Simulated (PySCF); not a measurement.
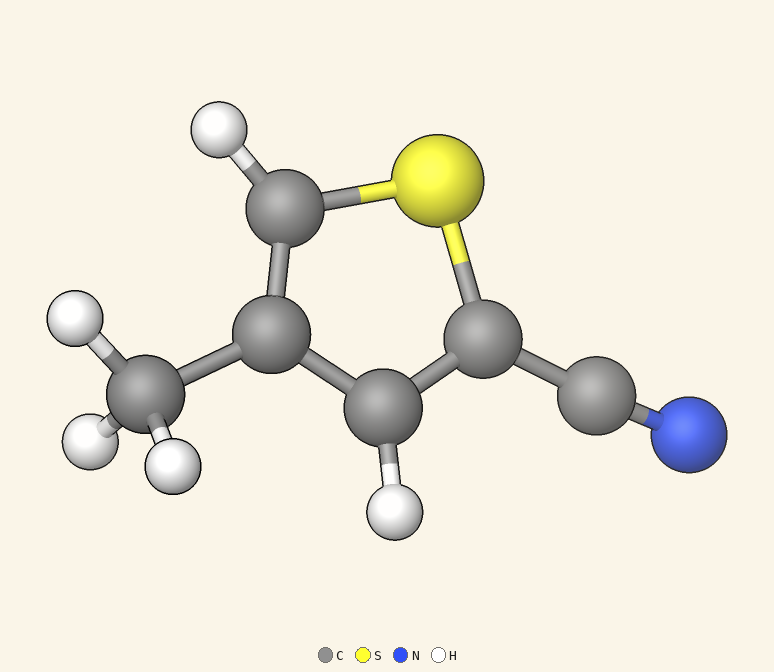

Geometry: a distorted geometry made from a computed GFN2-xTB structure, not a minimum. Properties computed with B3LYP/def2-SVPD, gas phase (PySCF 2.14.0). Excitations: vertical, linear response.

Give the mean static polarisability at this level.

Answer. 97.8 bohr³.

What is the lowest vertical singlet excitation?

Answer. 4.66 eV.

Estimate the HOMO energy (Kohn–Sham orbital).

Answer. −7.10 eV.

What is the LUMO energy (Kohn–Sham orbital)?

Answer. −2.12 eV.

Timing: the TDDFT B3LYP/def2-SVPD run behind this (13 atoms in its input) took 21 s of wall time on one thread of AMD EPYC 9R45, with a peak memory of 0.85 GiB. The host was shared, so the time is rough.
